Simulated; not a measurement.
# Sn2Ir: what a guessed cell relaxes into, part 3 of 3

Aim: relax a trial structure of Sn2Ir and see where it ends, then test the end with a random kick.

DFT PBE, scalar-relativistic, plane waves, PAW. The steps go on from the part before.

## Step 9: Kicked and relaxed without symmetry

Atoms are moved at random (σ = 0.15 Å a coordinate) and the cell is strained at random (σ = 1.5 % a component).

input.yaml reads:

```yaml
crystal:
  lattice:
    - [-0.0023660236, 0.0275527897, -3.4389884055]
    - [0.0053136576, -4.5855208048, 0.0355936471]
    - [-8.8102676311, 0.0106273151, -0.0061130224]
  atoms:
    - { symbol: Sn, position: [0.4578116297, 0.471380208, 0.4778877299] }
    - { symbol: Sn, position: [0.4957914205, 0.4820064432, -0.0071779424] }
    - { symbol: Sn, position: [0.511554821, 1.0108587969, 0.7631064679] }
    - { symbol: Sn, position: [0.5413930074, 1.0115431022, 0.2240988359] }
    - { symbol: Ir, position: [-0.0082495682, -0.0278270723, 1.0194648503] }
    - { symbol: Ir, position: [0.0016986896, 0.052038522, 0.5226200584] }
basis:
  ecutwfc: 420
kpoints:
  mp_grid: { grid: [6, 6, 4] }
hamiltonian:
  xc: pbe
scf:
  occupations: { method: gaussian, width: 0.2 }
  lower_state_search: "off"
output:
  forces: true
  stress: true
  eigenvalues: true
relax:
  adjacent_minimum: "off"
  f_tol: 0.025
  max_steps: 60
  cell: { stress_tol: 0.25 }
```

On the command line:

```
dft run input.yaml --threads 1 --pin off --max-ram 2560MiB --backend cpu --events-out ev --progress --plain --runs-dir out
```

The program printed:

```text
Warning: RAYON_NUM_THREADS=1 ignored (pool sized by the plan → 1); use --threads N
Engine: dft, x86_64-unknown-linux-gnu
Pseudopotentials: kind: paw
Pseudopotential: Sn, paw, valence charge 14, recommended cutoff 420 eV (normal), Sn.paw
Pseudopotential: Ir, paw, valence charge 17, recommended cutoff 420 eV (normal), Ir.paw
Functional definition: PBE
  parameter kappa = 0.804
  parameter beta = 0.06672455060314922
  exchange = pbe_x(kappa = kappa, mu = beta*pi^2/3)
  correlation = pbe_c(beta = beta)
Crystal: 6 atoms, lattice volume = 138.925 Å³
Basis set: ecut = 420 eV, 2727 PW (Γ), exchange–correlation on 48×64×120 points (8 copies of the dense FFT grid, shifted against one another)
Bands: 54, of which v1, the nominal top of the filled ones, is band 45 counted from 1 (44 counted from 0)
Symmetry: 1 space group operations
Space group: P1 (ITA 1), of the structure as read, at distance tolerance 5.2e-5 Å
k-points: 76 of 144 (time reversal used)
Non-local potential: Sn, projectors of the file, l = 0: 2, l = 1: 2, l = 2: 2, l = 3: 2
Non-local potential: Ir, projectors of the file, l = 0: 3, l = 1: 2, l = 2: 2, l = 3: 1
PAW form: soft (Blöchl's): semilocal exchange-correlation on the pseudo side does not see the compensation charge
PAW one-centre angular grid: Sn, 590 points (default); XC on 64 Gauss nodes
PAW one-centre angular grid: Ir, 590 points (default); XC on 64 Gauss nodes
Initial density: superposition of atomic densities (neutral atoms: chi_scale 0, normalization atom), corrected by the library's trained network
Initial wavefunctions: pseudopotential atomic-orbital guess
Functional: x = pbe(κ = 0.804, μ = 0.2195149727645171), c = pbe(β = 0.06672455060314922)
SCF iter   1: F=—  HF=-47965.746612 eV  |F-HF|=—  |Δ(HF+E_count)|=         —  Δρ=3.41e-3  dr2=2.83e-2  ethr=1.77e-3  ⟨swp⟩=6.6  Hψ=15615  notcnv=0
preconditioner: auto → LDOS  [metal: Δε(μ)=0.009 eV  Ē_g=16.374 eV  σ=0.200 eV  W_gap=0.03  n_scr=38 (ndim 8)  ℏωp=27.1 eV  f_vac=0.026  D(μ)=3.42/eV (n_scr^D=20)  β→1.0]
SCF iter   2: F=—  HF=-47965.746436 eV  |F-HF|=—  |Δ(HF+E_count)|=   1.76e-4  Δρ=1.54e-3  dr2=3.44e-3  ethr=3.14e-5  ⟨swp⟩=2.0  Hψ=6044  notcnv=0
SCF iter   3: F=—  HF=-47965.745730 eV  |F-HF|=—  |Δ(HF+E_count)|=   7.07e-4  Δρ=5.20e-4  dr2=5.53e-4  ethr=3.83e-6  ⟨swp⟩=2.1  Hψ=7280  notcnv=0
SCF iter   4: F=—  HF=-47965.745650 eV  |F-HF|=—  |Δ(HF+E_count)|=   8.02e-5  Δρ=1.66e-4  dr2=6.85e-5  ethr=6.15e-7  ⟨swp⟩=2.0  Hψ=6749  notcnv=0
SCF iter   5: F=—  HF=-47965.745626 eV  |F-HF|=—  |Δ(HF+E_count)|=   2.38e-5  Δρ=4.66e-5  dr2=4.97e-6  ethr=7.61e-8  ⟨swp⟩=3.0  Hψ=8170  notcnv=0
SCF iter   6: F=—  HF=-47965.745627 eV  |F-HF|=—  |Δ(HF+E_count)|=   7.66e-7  Δρ=1.47e-5  dr2=3.81e-7  ethr=5.52e-9  ⟨swp⟩=2.0  Hψ=5696  notcnv=0
SCF iter   7: F=-47965.745627 eV  HF=-47965.745627 eV  |F-HF|=3.81e-9  |Δ(HF+E_count)|=   6.74e-8  Δρ=4.78e-6  dr2=4.27e-8  ethr=1.11e-10  ⟨swp⟩=10.2  Hψ=18391  notcnv=0
SCF 1 converged in 7 iterations: F = -47965.745627 eV  dr2 = 4.27e-8
relax step   1: F+E_penalty+E_count = -47965.74562671 eV  Δ(F+E_penalty+E_count) = +0.000e0 eV  max|allowed force component| = 3.838e0 eV/Å  Δτ_max = 0.0000 Å  P = +5.291 GPa  Ω = 138.925 Å³  (7 SCF iters, dr2 threshold 1.00e-7 eV, accepted)
Crystal: 6 atoms, lattice volume = 140.833 Å³
Basis set: ecut = 420 eV, 2761 PW (Γ), exchange–correlation on 48×64×120 points (8 copies of the dense FFT grid, shifted against one another)
Initial density: handed on by an earlier stage of this run
Initial wavefunctions: those handed on with the density
iter 1 solved again at ethr=8.45e-4 eV; its pass at ethr=3.10e-3 eV (dr2=7.61e-1 eV) is discarded
SCF iter   1: F=—  HF=-47966.671606 eV  |F-HF|=—  |Δ(HF+E_count)|=         —  Δρ=1.40e-2  dr2=7.64e-1  ethr=8.45e-4  ⟨swp⟩=1.0  Hψ=20925  notcnv=0
preconditioner: auto → LDOS  [metal: Δε(μ)=0.008 eV  Ē_g=16.242 eV  σ=0.200 eV  W_gap=0.02  n_scr=42 (ndim 8)  ℏωp=26.9 eV  f_vac=0.028  D(μ)=3.86/eV (n_scr^D=22)  β→1.0]
SCF iter   2: F=—  HF=-47966.657622 eV  |F-HF|=—  |Δ(HF+E_count)|=   1.40e-2  Δρ=9.26e-3  dr2=2.70e-1  ethr=8.45e-4  ⟨swp⟩=2.0  Hψ=7600  notcnv=0
SCF iter   3: F=—  HF=-47966.582525 eV  |F-HF|=—  |Δ(HF+E_count)|=   7.51e-2  Δρ=1.99e-3  dr2=1.45e-2  ethr=3.00e-4  ⟨swp⟩=2.0  Hψ=7550  notcnv=0  defer=5
SCF iter   4: F=—  HF=-47966.579727 eV  |F-HF|=—  |Δ(HF+E_count)|=   2.80e-3  Δρ=4.22e-4  dr2=7.02e-4  ethr=1.61e-5  ⟨swp⟩=2.8  Hψ=7166  notcnv=0  defer=5
SCF iter   5: F=—  HF=-47966.579670 eV  |F-HF|=—  |Δ(HF+E_count)|=   5.73e-5  Δρ=1.25e-4  dr2=2.41e-5  ethr=7.80e-7  ⟨swp⟩=2.8  Hψ=6988  notcnv=0  defer=5
SCF iter   6: F=—  HF=-47966.579653 eV  |F-HF|=—  |Δ(HF+E_count)|=   1.67e-5  Δρ=3.99e-5  dr2=2.65e-6  ethr=2.68e-8  ⟨swp⟩=3.0  Hψ=8144  notcnv=0  defer=5
SCF iter   7: F=-47966.579654 eV  HF=-47966.579654 eV  |F-HF|=4.81e-8  |Δ(HF+E_count)|=   6.47e-7  Δρ=1.16e-5  dr2=3.27e-7  ethr=6.67e-10  ⟨swp⟩=7.8  Hψ=17141  notcnv=0
SCF 2 converged in 7 iterations: F = -47966.579654 eV  dr2 = 3.27e-7
relax step   2: F+E_penalty+E_count = -47966.57965387 eV  Δ(F+E_penalty+E_count) = -8.340e-1 eV  max|allowed force component| = 4.591e-1 eV/Å  Δτ_max = 0.1945 Å  P = -1.188 GPa  Ω = 140.833 Å³  energy of the carried Pulay correction = -9.050e-4 eV  (7 SCF iters, dr2 threshold 6.00e-7 eV, accepted)
Crystal: 6 atoms, lattice volume = 135.859 Å³
Basis set: ecut = 420 eV, 2667 PW (Γ), exchange–correlation on 48×64×120 points (8 copies of the dense FFT grid, shifted against one another)
iter 1 solved again at ethr=3.31e-4 eV; its pass at ethr=3.10e-3 eV (dr2=2.98e-1 eV) is discarded
SCF iter   1: F=—  HF=-47966.785261 eV  |F-HF|=—  |Δ(HF+E_count)|=         —  Δρ=1.35e-2  dr2=3.03e-1  ethr=3.31e-4  ⟨swp⟩=1.0  Hψ=19939  notcnv=0
preconditioner: auto → LDOS  [metal: Δε(μ)=0.009 eV  Ē_g=16.406 eV  σ=0.200 eV  W_gap=0.03  n_scr=42 (ndim 8)  ℏωp=27.4 eV  f_vac=0.024  D(μ)=3.50/eV (n_scr^D=22)  β→1.0]
SCF iter   2: F=—  HF=-47966.766131 eV  |F-HF|=—  |Δ(HF+E_count)|=   1.91e-2  Δρ=8.29e-3  dr2=1.89e-1  ethr=3.31e-4  ⟨swp⟩=2.0  Hψ=7849  notcnv=0
SCF iter   3: F=—  HF=-47966.710500 eV  |F-HF|=—  |Δ(HF+E_count)|=   5.56e-2  Δρ=1.92e-3  dr2=9.72e-3  ethr=2.10e-4  ⟨swp⟩=2.0  Hψ=7455  notcnv=0
SCF iter   4: F=—  HF=-47966.708166 eV  |F-HF|=—  |Δ(HF+E_count)|=   2.33e-3  Δρ=4.29e-4  dr2=3.61e-4  ethr=1.08e-5  ⟨swp⟩=2.1  Hψ=7230  notcnv=0
SCF iter   5: F=—  HF=-47966.708099 eV  |F-HF|=—  |Δ(HF+E_count)|=   6.65e-5  Δρ=1.36e-4  dr2=2.84e-5  ethr=4.02e-7  ⟨swp⟩=2.0  Hψ=6796  notcnv=0
SCF iter   6: F=—  HF=-47966.708104 eV  |F-HF|=—  |Δ(HF+E_count)|=   4.59e-6  Δρ=3.93e-5  dr2=2.84e-6  ethr=3.16e-8  ⟨swp⟩=2.0  Hψ=6919  notcnv=0
SCF iter   7: F=-47966.708105 eV  HF=-47966.708105 eV  |F-HF|=3.27e-7  |Δ(HF+E_count)|=   1.02e-6  Δρ=1.50e-5  dr2=5.39e-7  ethr=6.67e-10  ⟨swp⟩=7.4  Hψ=17227  notcnv=0
SCF 3 converged in 7 iterations: F = -47966.708105 eV  dr2 = 5.39e-7
relax step   3: F+E_penalty+E_count = -47966.70810462 eV  Δ(F+E_penalty+E_count) = -1.285e-1 eV  max|allowed force component| = 4.667e-2 eV/Å  Δτ_max = 0.2000 Å  P = +0.908 GPa  Ω = 135.859 Å³  energy of the carried Pulay correction = +1.481e-3 eV  (7 SCF iters, dr2 threshold 6.00e-7 eV, accepted)
Crystal: 6 atoms, lattice volume = 137.281 Å³
Basis set: ecut = 420 eV, 2685 PW (Γ), exchange–correlation on 48×64×120 points (8 copies of the dense FFT grid, shifted against one another)
iter 1 solved again at ethr=6.28e-6 eV; its pass at ethr=3.10e-3 eV (dr2=5.65e-3 eV) is discarded
SCF iter   1: F=—  HF=-47966.714176 eV  |F-HF|=—  |Δ(HF+E_count)|=         —  Δρ=2.01e-3  dr2=5.65e-3  ethr=6.28e-6  ⟨swp⟩=1.9  Hψ=18629  notcnv=0
preconditioner: auto → LDOS  [metal: Δε(μ)=0.013 eV  Ē_g=16.359 eV  σ=0.200 eV  W_gap=0.04  n_scr=42 (ndim 8)  ℏωp=27.3 eV  f_vac=0.027  D(μ)=3.78/eV (n_scr^D=22)  β→1.0]
SCF iter   2: F=—  HF=-47966.713803 eV  |F-HF|=—  |Δ(HF+E_count)|=   3.73e-4  Δρ=1.20e-3  dr2=3.83e-3  ethr=6.27e-6  ⟨swp⟩=2.0  Hψ=7096  notcnv=0
SCF iter   3: F=—  HF=-47966.712652 eV  |F-HF|=—  |Δ(HF+E_count)|=   1.15e-3  Δρ=2.69e-4  dr2=1.72e-4  ethr=4.25e-6  ⟨swp⟩=2.0  Hψ=6994  notcnv=0
SCF iter   4: F=—  HF=-47966.712589 eV  |F-HF|=—  |Δ(HF+E_count)|=   6.28e-5  Δρ=6.85e-5  dr2=8.81e-6  ethr=1.91e-7  ⟨swp⟩=2.0  Hψ=7295  notcnv=0
SCF iter   5: F=—  HF=-47966.712588 eV  |F-HF|=—  |Δ(HF+E_count)|=   1.32e-6  Δρ=2.14e-5  dr2=7.35e-7  ethr=9.79e-9  ⟨swp⟩=2.0  Hψ=6935  notcnv=0
SCF iter   6: F=-47966.712588 eV  HF=-47966.712588 eV  |F-HF|=4.18e-9  |Δ(HF+E_count)|=   2.15e-7  Δρ=6.12e-6  dr2=6.97e-8  ethr=6.67e-10  ⟨swp⟩=6.2  Hψ=15461  notcnv=0
SCF 4 converged in 6 iterations: F = -47966.712588 eV  dr2 = 6.97e-8
relax step   4: F+E_penalty+E_count = -47966.71258776 eV  Δ(F+E_penalty+E_count) = -4.483e-3 eV  max|allowed force component| = 2.495e-3 eV/Å  Δτ_max = 0.0245 Å  P = -0.173 GPa  Ω = 137.281 Å³  energy of the carried Pulay correction = +7.897e-4 eV  (6 SCF iters, dr2 threshold 6.00e-7 eV, accepted)
Initial wavefunctions: pseudopotential atomic-orbital guess (no wavefunctions were taken with the density)
iter 1 solved again at ethr=2.29e-8 eV; its pass at ethr=3.10e-3 eV (dr2=2.06e-5 eV) is discarded
SCF iter   1: F=—  HF=-47966.711916 eV  |F-HF|=—  |Δ(HF+E_count)|=         —  Δρ=6.45e-5  dr2=4.69e-7  ethr=2.29e-8  ⟨swp⟩=3.9  Hψ=28091  notcnv=0
preconditioner: auto → LDOS  [metal: Δε(μ)=0.013 eV  Ē_g=16.357 eV  σ=0.200 eV  W_gap=0.04  n_scr=42 (ndim 8)  ℏωp=27.3 eV  f_vac=0.026  D(μ)=3.76/eV (n_scr^D=22)  β→1.0]
SCF iter   2: F=—  HF=-47966.711927 eV  |F-HF|=—  |Δ(HF+E_count)|=   1.11e-5  Δρ=8.08e-6  dr2=5.87e-8  ethr=5.22e-10  ⟨swp⟩=2.0  Hψ=7543  notcnv=0
SCF iter   3: F=—  HF=-47966.711927 eV  |F-HF|=—  |Δ(HF+E_count)|=   1.82e-8  Δρ=2.93e-6  dr2=1.69e-8  ethr=6.52e-11  ⟨swp⟩=2.0  Hψ=7550  notcnv=0
SCF iter   4: F=-47966.711927 eV  HF=-47966.711927 eV  |F-HF|=3.86e-10  |Δ(HF+E_count)|=   2.07e-9  Δρ=1.02e-6  dr2=1.11e-9  ethr=1.67e-12  ⟨swp⟩=4.9  Hψ=19920  notcnv=0
SCF 5 converged in 4 iterations: F = -47966.711927 eV  dr2 = 1.11e-9
relax step   5: F+E_penalty+E_count = -47966.71192695 eV  Δ(F+E_penalty+E_count) = +6.608e-4 eV  max|allowed force component| = 2.576e-3 eV/Å  Δτ_max = 0.0000 Å  P = -0.181 GPa  Ω = 137.281 Å³  stress off target by 2.22e-1 GPa  SCF on the basis re-selected at this cell (its energy is not comparable with the rows above)  (4 SCF iters)
basis re-selected at this cell: Δ(F+E_penalty+E_count) = +6.608e-4 eV, ΔP = -0.009 GPa vs the last step (what re-selecting the basis moved, of the pressure what is left beyond the Pulay correction that the steps carried, after the strain that the cell walked since its last selection, with what the two solves' SCF thresholds leave and, on support functions, any second-order correction that the steps lacked; it is no measure of the basis error at this ecutwfc). This SCF's stress stands 2.22e-1 GPa from its target on what of the cell is left free (relax.cell.stress_tol is 2.50e-1 GPa) and its largest allowed force component is 2.58e-3 eV/Å (relax.f_tol is 2.50e-2 eV/Å): within both
SCF converged after 4 iterations
Free energy (F): -47966.711927 eV
Harris-Foulkes:  -47966.711927 eV  (|F-HF|=3.86e-10)
Internal energy: -47966.636671 eV  (E = F + TS)
E sigma→0 (E₀):  -47966.674299 eV
Entropy (-TS):   -0.075256 eV (-12.543 meV/atom)
Fermi energy:    13.706506 eV
--- Per-component energies (eV) ---
  E_band       = -714.008324
  E_kinetic    = 1999.714682
  E_local      = -7123.053730  (includes V_loc(G=0)·N_el)
  E_nonlocal   = 21.659586
  E_hartree    = 3635.095664
  E_xc         = -2063.965975
  E_vxc        = -982.191452  (∫ρ·V_xc dr)
  E_paw        = -35002.080174  (= ΣΔE_a)
  E_vpaw       = -1900.327383  (= ΣTr[D̂ρ^β])
  E_aug_tail   = 0.000118  (compensation charges beyond the density's cutoff)
  E_ewald      = -9434.006842
  E_smearing   = -0.075256  (= −TS)
  E_closure    = 0.000000  (closes the sum)
  Σ components = -47966.711927   (vs F -47966.711927, Δ=0.00e0)
--- Forces (eV/Å), atoms counted from 1 ---
  atom   1  Sn    -0.00076189    -0.00130550    -0.00237353
  atom   2  Sn    -0.00034674     0.00193485    -0.00120315
  atom   3  Sn     0.00086319     0.00083502     0.00015907
  atom   4  Sn    -0.00177275    -0.00075881     0.00227694
  atom   5  Ir     0.00257638    -0.00092458    -0.00123376
  atom   6  Ir    -0.00055578     0.00022072     0.00237463
  max |Σ_I F_I| component: 2.41e-6 eV/Å
--- Stress (GPa, compression-positive) ---
       -0.194426       0.015873       0.000536
        0.015873      -0.208493       0.019440
        0.000536       0.019440      -0.141005
  P = ⅓ Tr σ = -0.1813 GPa (-1.813 kbar)
--- Band table (eV; the first three rows and the last of 76) ---
  k-point 0: bands = ["-77.8037", "-77.8036", "-34.7607", "-34.7606", "-34.7530", "-34.7515", "-34.7438", "-34.7436", "-8.1673", "-8.1100", "-8.0340", "-8.0286", "-8.0221", "-7.9798", "-7.9698", "-7.9642", "-7.9639", "-7.9585", "-7.9457", "-7.9380", "-7.9294", "-7.9206", "-7.9102", "-7.8868", "-7.8779", "-7.8773", "-7.8467", "-7.7693", "2.3607", "3.8608", "4.8969", "7.2509", "9.5101", "10.3345", "10.6554", "10.8212", "10.8919", "11.1458", "11.2529", "11.6491", "11.9313", "11.9330", "11.9356", "12.6112", "14.1327", "14.6422", "15.4865", "15.6932", "15.7233", "15.7734", "17.4207", "17.7948", "17.8159", "20.0566"]
  k-point 1: bands = ["-77.8037", "-77.8036", "-34.7607", "-34.7606", "-34.7528", "-34.7517", "-34.7438", "-34.7436", "-8.1531", "-8.1028", "-8.0552", "-8.0500", "-8.0260", "-7.9983", "-7.9722", "-7.9657", "-7.9607", "-7.9582", "-7.9426", "-7.9381", "-7.9016", "-7.8975", "-7.8963", "-7.8849", "-7.8809", "-7.8784", "-7.8526", "-7.7854", "2.4846", "3.4095", "5.4885", "7.0385", "9.5152", "9.9872", "10.6749", "10.7888", "11.0017", "11.2069", "11.2405", "11.7659", "11.7923", "11.9322", "11.9348", "12.4309", "14.3058", "14.7126", "15.9005", "15.9669", "15.9947", "16.0878", "17.1423", "17.3098", "17.4785", "19.9834"]
  k-point 2: bands = ["-77.8037", "-77.8036", "-34.7607", "-34.7606", "-34.7523", "-34.7522", "-34.7438", "-34.7436", "-8.1123", "-8.1123", "-8.0829", "-8.0824", "-8.0039", "-8.0039", "-7.9783", "-7.9772", "-7.9529", "-7.9524", "-7.9498", "-7.9494", "-7.8899", "-7.8892", "-7.8816", "-7.8808", "-7.8701", "-7.8693", "-7.8315", "-7.8302", "2.8474", "2.8490", "6.3835", "6.3864", "9.6184", "9.6212", "10.7240", "10.7277", "11.1104", "11.1152", "11.4912", "11.4933", "11.9325", "11.9335", "12.0699", "12.0750", "14.5952", "14.6052", "16.3431", "16.3434", "16.5381", "16.5391", "16.7597", "16.7696", "17.8493", "17.8536"]
  k-point 75: bands = ["-77.8030", "-77.8029", "-34.7879", "-34.7877", "-34.7495", "-34.7494", "-34.7469", "-34.7468", "-8.0232", "-8.0223", "-8.0155", "-8.0150", "-8.0131", "-8.0128", "-7.9924", "-7.9923", "-7.9795", "-7.9792", "-7.9688", "-7.9673", "-7.9371", "-7.9362", "-7.9069", "-7.9061", "-7.8067", "-7.8060", "-7.8028", "-7.8021", "6.1071", "6.1091", "6.4851", "6.4853", "9.2837", "9.2869", "9.5780", "9.5811", "10.7049", "10.7087", "11.5029", "11.5075", "11.8475", "11.8477", "12.0256", "12.0344", "13.3532", "13.3535", "14.1359", "14.1419", "14.5893", "14.5991", "15.2626", "15.2636", "18.4872", "18.4925"]
--- Relaxed structure (4 steps of the walk, 4 accepted, 1 SCFs on fresh bases) ---
  F+E_penalty+E_count = -47966.71192695 eV   max|allowed force component| = 2.576e-3 eV/Å   (the final SCF, on the basis selected at the relaxed cell)
  cell:  # Å, volume = 137.2813 Å³
    - [0.00018584702386471343, 0.019897567972233667, -3.422988343332096]
    - [0.0012413331687931854, -4.492255694088338, 0.025966720303532226]
    - [-8.92803974270173, 0.002488880263256095, 0.0004924786024699951]
  atoms:
    - { symbol: Sn, position: [0.5025931725811806, 0.5030333902362597, 0.4997883714505068] }
    - { symbol: Sn, position: [0.4965042266120493, 0.49701814545491657, 7.51520062031347e-5] }
    - { symbol: Sn, position: [0.5002847106623665, 1.0001951235192967, 0.7500111951208559] }
    - { symbol: Sn, position: [0.5005076984712303, 1.0000198859143654, 0.24997789475055782] }
    - { symbol: Ir, position: [-0.0010004557468083497, -0.008555226143116582, 0.9999695623765074] }
    - { symbol: Ir, position: [0.0011106474199824594, 0.008288681018278355, 0.5001778242953691] }
```

Wall time 2.4 min (1 thread of Intel Xeon 6975P-C (Granite Rapids), shared host); peak memory 0.7 GiB.

Relaxation path:

```
step  energy from step 1 (eV/cell)  largest force component (eV/Å)  pressure (GPa)  volume (Å³)
   1                        0.0000                          3.8376            5.29       138.93
   2                       -0.8340                          0.4591           -1.19       140.83
   3                       -0.9625                          0.0467            0.91       135.86
   4                       -0.9670                          0.0025           -0.17       137.28
   5                       -0.9663                          0.0026           -0.18       137.28
```

Step 1 is the start. Step 5 repeats the geometry before it on a plane-wave basis chosen anew for that cell, so its energy need not be comparable with the rows above.

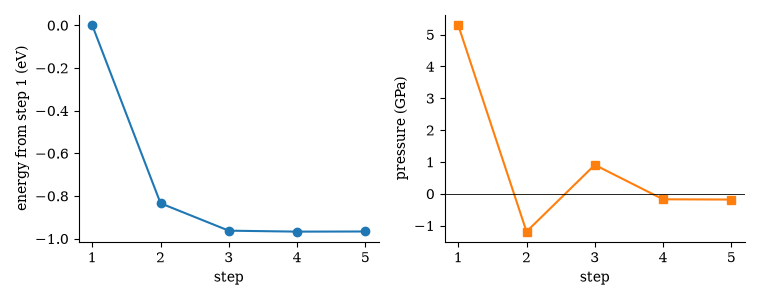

Energy and pressure along the relaxation.

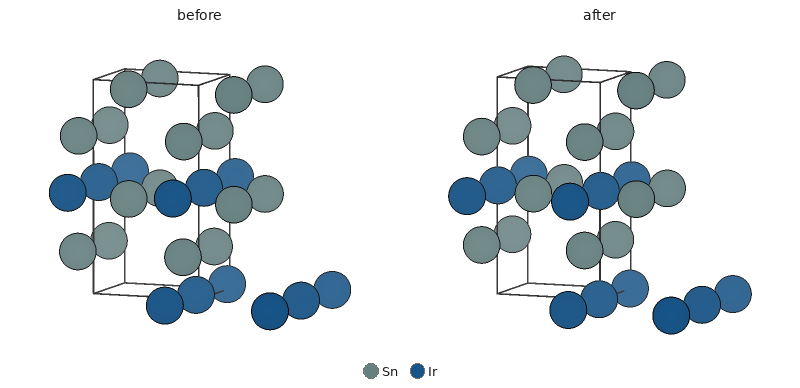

The structure before (left) and after (right) the relaxation, drawn at the same scale.

|  | before | after | change |
| --- | --- | --- | --- |
| a (Å) | 3.439 | 3.423 | -0.5 % |
| b (Å) | 4.586 | 4.492 | -2.0 % |
| c (Å) | 8.810 | 8.928 | +1.3 % |
| α (°) | 90.14 | 90.03 | -0.1 % |
| β (°) | 89.92 | 90.01 | +0.1 % |
| γ (°) | 90.90 | 90.66 | -0.3 % |
| volume (Å³/atom) | 23.15 | 22.88 | -1.2 % |
| shortest distance (Å) | 2.384 | 2.792 | +17.2 % |
| space group (0.01 Å) | P1 | P2_1/m | changed |

Against the unmoved cell on the same mesh the energy changed by -0.1 meV/atom and the volume by +0.2 %. At a tolerance of 0.1 Å, which suits this loose relaxation, its space group is Pmma.

## Step 10: Summary of results

What follows sums up all 3 parts. Changes of volume or cell count from the first structure of part 1.

| quantity | value |
| --- | --- |
| symmetry at the end (tolerance 0.05 Å) | space group P4/mmm (No. 123) |
| conventional cell | a = 4.456 Å, b = 4.456 Å, c = 3.450 Å, α = 90.00°, β = 90.00°, γ = 90.00° |
| volume | 22.83 Å³/atom |
| energy over the elements, grey Sn | +0.13 eV/atom |
| gap on the mesh | none (metal) |

**Reading.** The symmetry goes from space group P4mm (No. 99) to space group P4/mmm (No. 123), and the volume per atom shrinks by 16.9 % from the first guess. With a positive formation energy it can't be a ground state. The kick test gives no clear verdict at this accuracy. Spin-orbit coupling is left out for Ir. Other magnetic orders were not searched.
